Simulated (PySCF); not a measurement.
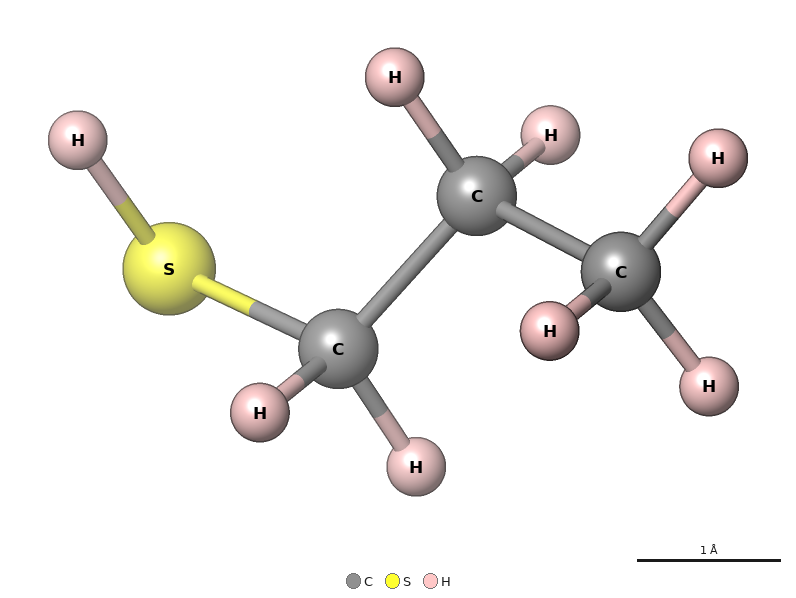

Atoms fade into the background with distance from the viewer. Computed geometry: PBE0-D3(BJ)/def2-SVP optimisation. No frequency run is at hand to confirm it as a minimum. Masses are those of the most abundant isotopes; constants are for the rigid equilibrium geometry.

**Classify the rotor and give the rotational constants (cm⁻¹).**

An asymmetric top (C1): A = 0.803, B = 0.0781, C = 0.0750 cm⁻¹. Ray's parameter κ is −0.99, close to the prolate limit.

Timing: the PBE0-D3(BJ)/def2-SVP geometry optimisation behind this (12 atoms in its input) took 12 s on one thread (processor not recorded).
